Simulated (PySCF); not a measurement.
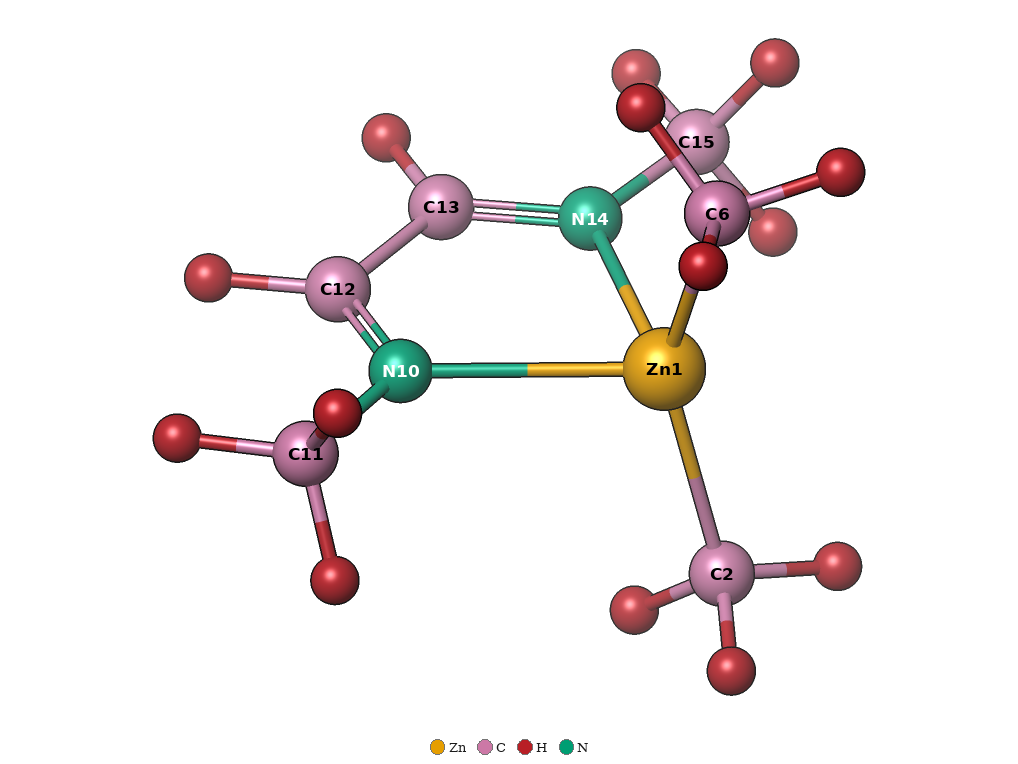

Depth is shown by fading: the farther an atom, the more it takes the colour of the background. The computed structure is the end point of a PBE0-D3(BJ)/def2-SVP optimisation. No frequency run is at hand to confirm it as a minimum.

Question: What is the conformation of the ring Zn1–N10–C12–C13–N14?

Answer: It is planar. The Cremer–Pople amplitude Q is 0.01 Å.

Question: Give the torsion angles round the ring, beginning with the bond from its second to its third atom.

Answer: 1°, −1°, 0°, 0°, 0°.

Time and hardware: the PBE0-D3(BJ)/def2-SVP geometry optimisation behind this took 2.6 min of wall time on 2 threads of Intel Xeon at 2.6 GHz. Shared host.
